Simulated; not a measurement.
**CH4AlO (doublet): density, localisation and related maps**

Input

```
crystal:
  periodic: [false, false, false]
  atoms:
    - {symbol: C, position_ang: [-0.549838, 0.608236, 0.140454]}
    - {symbol: Al, position_ang: [0.911466, -0.633583, 0.287625]}
    - {symbol: O, position_ang: [0.946904, -1.808360, 1.512702]}
    - {symbol: H, position_ang: [-0.605313, 1.375490, -0.630793]}
    - {symbol: H, position_ang: [-1.414715, 0.639209, 0.801629]}
    - {symbol: H, position_ang: [0.266360, -1.913754, 2.174632]}
    - {symbol: H, position_ang: [2.138125, -0.631733, -0.703285]}
basis:
  gaussian: {orbitals: def2-TZVPP}
magnetization: {spin_polarized: true, initial_magnetization: 1}
hamiltonian: {xc: pbe0, dispersion: d4}
output: {orbitals: {seedname: orbitals}}
```

Run with:

```sh
dft run in.yaml --threads 2 --pin off --events-out ev --progress --plain --max-ram 4352MiB
```

Geometry: PBE0-D4/def2-TZVP.

All numbers below come from an electronic-structure code, UKS PBE0-D4/def2-TZVPP.

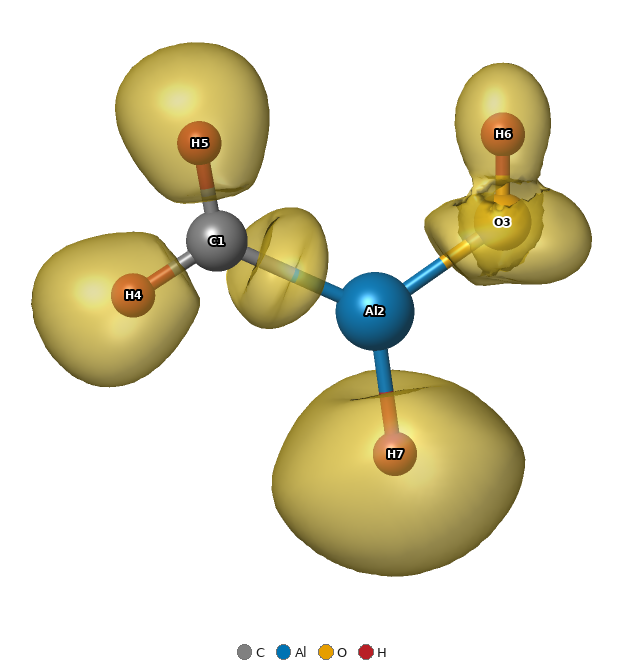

Figure 1. Isosurface of the ELF at 0.8 (yellow), seen at a tilt. Core shells and regions of very low density are left out.

Describe the localisation domains.

The ELF exceeds this value in one region between bonded Al–C atoms (shared pairs), three regions around hydrogen nuclei and one joined region spread over several atoms (H, O), in which their bonds and any lone pairs are merged.


Al–O (1.70 Å): the ELF peaks at about 0.90 in the valence shell of O, 0.6 Å from its nucleus, and is about 0.50 at the midpoint. C–Al (1.92 Å): the ELF peaks at about 0.95 between the atoms: a shared but strongly polarised pair.

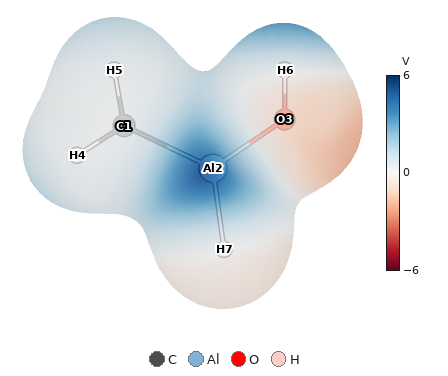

Figure 2. The electrostatic potential painted on the density surface at 0.004 e/bohr³, seen at a tilt; the colour scale runs from red (negative) to blue (positive).

Which sites attract a positive test charge, and which a negative one?

A positive charge is drawn to the negative regions and a negative charge to the positive ones. The most negative region (about −1.8 V, or −42 kcal/mol for a unit charge) lies over O3, the most positive (about +5.0 V, or +115 kcal/mol for a unit charge) over Al2. O3 is a likely acceptor of a hydrogen bond.

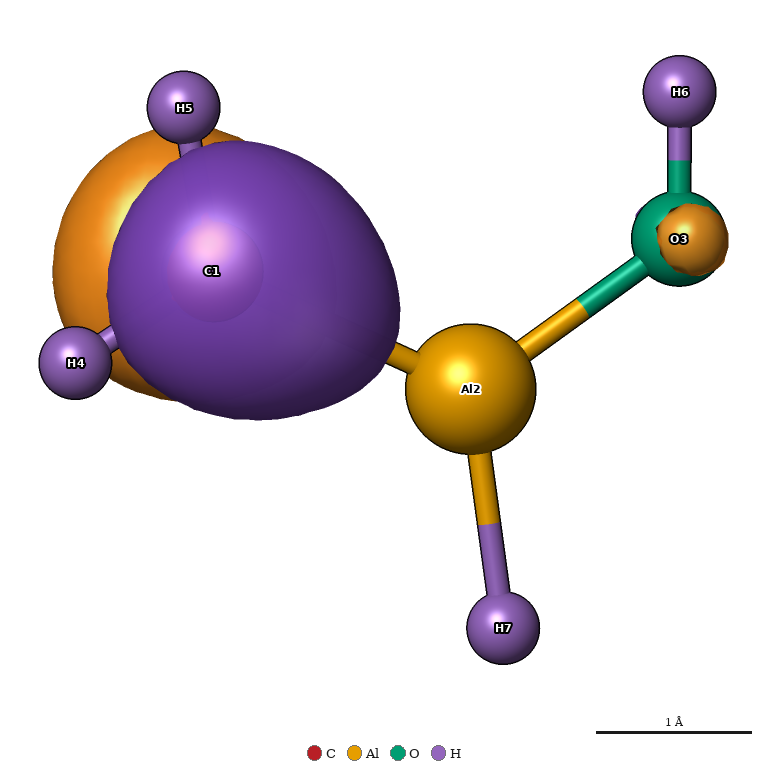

Figure 3. The HOMO (α) at ±0.2 Å⁻³ᐟ² (orange and purple are the two phases), seen at a tilt.

Describe this orbital and give its energy.

It lies mainly on C1 (about 70 %); it changes sign across the molecular plane (π type). Its energy is −7.24 eV.

Run time: the PBE0-D4/def2-TZVPP run behind this (7 atoms in its input) took 2.8 s (wall time) on 2 threads of Arm Neoverse V2. The host was shared with other jobs. The program was a development build.
